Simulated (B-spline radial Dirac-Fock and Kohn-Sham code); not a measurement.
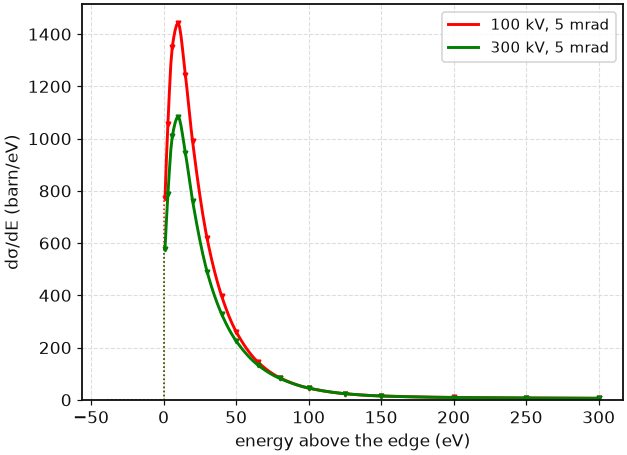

Energy-differential cross section of an inner-shell edge in electron energy loss, for the beam voltage and collection angle in the key. System: neutral Pa, O5 (5d5/2) edge at 94.0 eV. Level of theory: the first Born approximation on oscillator strengths in a Dirac–Hartree–Slater potential with a Latter tail, continuum alone (no white lines or fine structure); calculated with a radial B-spline solver.

What shape has the edge at 100 kV, 5 mrad?

Answer. A delayed maximum about 10 eV above the edge; the outgoing f wave must pass a centrifugal barrier.

What partial cross section goes with a 100 eV window at 100 kV, 5 mrad?

Answer. 46300 barn.
